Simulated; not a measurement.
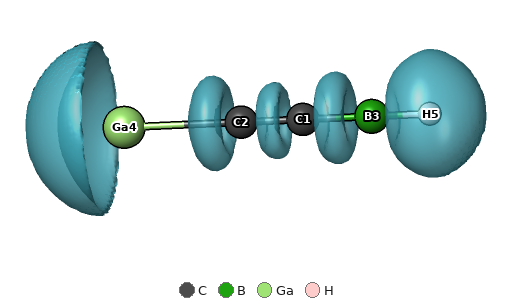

*C$_{2}$HBGa (SMILES [BH+]C#[C][Ga]) (charge +1). Isosurface of the ELF at 0.8 (cyan), seen from one side. Only the valence region is drawn (cores and ρ < 0.01 e/Å³ removed).*

Geometry: B3LYP-D3(BJ)/def2-SVP.

Method: isolated molecule in a Gaussian basis; Kohn-Sham density functional theory, functional PBE0.

The calculation's input:

```
crystal:
  periodic: [false, false, false]
  atoms:
    - symbol: C
      position_ang: [0.000000, 0.000000, -0.181870]
    - symbol: C
      position_ang: [0.000000, 0.000000, 1.074116]
    - symbol: B
      position_ang: [0.000000, 0.000000, -1.583506]
    - symbol: Ga
      position_ang: [0.000000, 0.000000, 3.456226]
    - symbol: H
      position_ang: [0.000000, 0.000000, -2.764967]
basis:
  gaussian: {orbitals: def2-TZVPD}
total_charge: 1
hamiltonian: {xc: {name: PBE0}}
output: {forces: true, orbitals: {seedname: orbitals}}
```

Run with:

```sh
dft run input.yaml --threads 1 --pin off --max-ram 2610MiB --events-out events.jsonl --progress --plain --runs-dir runs
```

Where are the electrons localised?

The surface consists of one region between bonded B–C atoms (shared pairs), one region between bonded C–C atoms (shared pairs), one region around a hydrogen nucleus, one lobe of the valence shell of C pointing towards Ga (polar bonds) and one lobe on Ga, pointing away from the bonds (lone pairs).

Values along some short contacts:
C–C (1.26 Å): the ELF peaks at about 0.90 between the atoms; a short, multiple covalent bond. C–B (1.40 Å): the ELF peaks at about 0.95 between the atoms (localised, covalent bonding).

Run time: the run behind this (5 atoms in its input) took 27 s on one thread of Intel Xeon at 2.5 GHz (Skylake/Cascade Lake). The host was shared, so the time is rough. The program was a development build.
